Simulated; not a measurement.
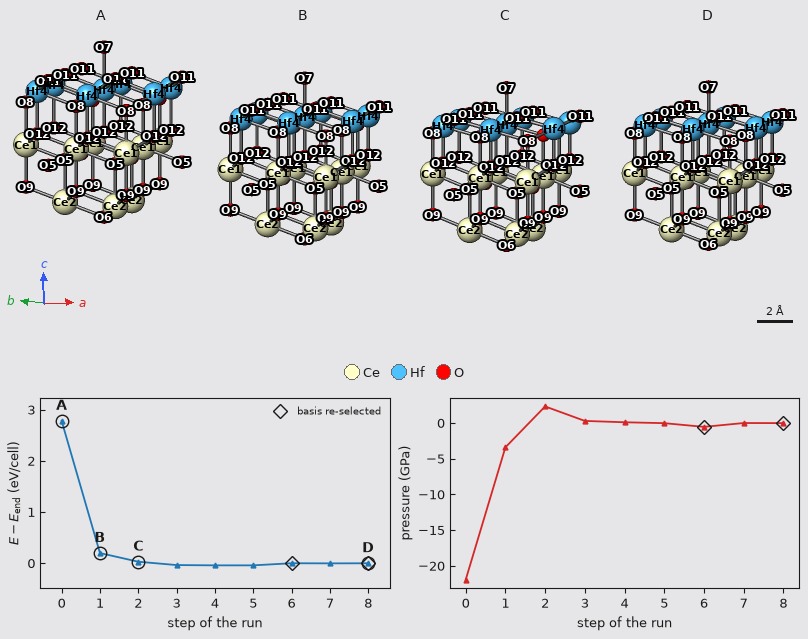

Frames of a relaxation of solid Ce$_{3}$HfO$_{8}$ (a generated structure, set up in R-3m) (coarse preliminary run), marked on the history of the run. The picture is a ball-and-stick view of the atoms within 5.8 Å of the atom that moves most (axes of the conventional cell (3 times the calculation's cell)), seen from a free direction. Lengths and directions refer to the drawn axes.

Method: DFT PBE, scalar-relativistic, plane waves, PAW. (plane-wave cutoff 420 eV; k-point mesh 6 × 6 × 6; occupations gaussian; smearing width 0.1 eV; no spin polarisation; cell and atoms relaxed; force threshold 0.04 eV/Å; at most 70 steps)

> What happens along the run?

The largest moves relative to the cell, 0.18 Å, are those of O7 and O12. O12 goes along +c. Largest moves by element: O 0.18 Å, Ce 0.12 Å. Hf stays in place. The volume changes by −15.6 %, with a = b 4.022 → 3.812 Å (−5.2 %), c 39.410 → 37.035 Å (−6.0 %). Some distances before and after: Hf4–O12 2.463 → 2.137 Å, Hf4–O11 2.463 → 2.288 Å, Ce1–O5 2.463 → 2.342 Å, Ce1–O12 2.463 → 2.351 Å. Bond angles that change, for instance: Ce1–O8–Hf4 109.5° → 105.9°, Hf4–O8–Hf4 109.5° → 112.8°. The space group stays R-3m (No. 166). The energy falls by 2.784 eV per cell of the calculation in 6 accepted moves (8 points after the start). The largest force component goes from 1.1 to 0.0021 eV/Å. The pressure goes from −21.95 to −0.01 GPa. The SCF was repeated twice at an unchanged geometry on a basis and grid sized afresh for the cell, which shifted the energy by 41.2 meV per cell of the calculation at most. Cost: 8.9 min on 1 thread of Intel(R) Xeon(R) Processor @ 2.50GHz (Skylake/Cascade Lake), with other jobs on the host, peak memory 0.73 GiB. From step 0 to 1: O atoms move most (0.08 Å), volume −13.9 %, energy −2.583 eV per cell of the calculation. From step 1 to 2: Ce atoms move most (0.13 Å), volume −3.0 %, energy −0.170 eV per cell of the calculation. From step 2 to 8: O atoms move most (0.05 Å), volume +1.0 %, energy −30.5 meV per cell of the calculation.

```tsv
step	E − E(0), meV/atom	largest force component, eV/Å	pressure, GPa	volume, Å³/atom	note
0	0.00	1.0827	-21.95	15.338	
1	-215.29	0.6893	-3.40	13.210	
2	-229.43	0.5562	2.33	12.819	
3	-234.88	0.1690	0.30	12.948	
4	-235.34	0.0732	0.11	12.973	
5	-235.34	0.0074	-0.01	12.982	
6	-231.90	0.0077	-0.53	12.982	same geometry, new basis
7	-232.11	0.0021	0.01	12.945	
8	-231.96	0.0021	-0.01	12.945	same geometry, new basis
```

Limits of the set-up: 4f states are treated without a Hubbard U.
